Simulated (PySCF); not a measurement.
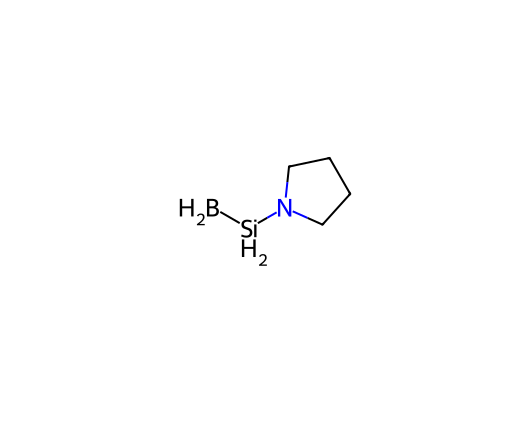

The computed structure is the end point of a GFN2-xTB optimisation. No frequency run is at hand to confirm it as a minimum. Properties computed with PBE0/def2-SVPD, gas phase (PySCF 2.14.0). Excitations: vertical, linear response.

What is the HOMO–LUMO gap?

Answer. 3.70 eV.

Give the lowest vertical singlet excitation at this level.

Answer. 2.63 eV.

Give the dipole moment at this level.

Answer. 0.86 D.

What is the mean static polarisability?

Answer. 95.6 bohr³.

The geometry is semi-empirical. Around B, Si such bond lengths and angles can be off by a tenth of an ångström or more and by several degrees, and values that hang on the shape move with them.

The TDDFT PBE0/def2-SVPD run behind this (19 atoms in its input) took 87 s of wall time on one thread of Arm Neoverse N1, with a peak memory of 0.91 GiB. The host was shared with other jobs.
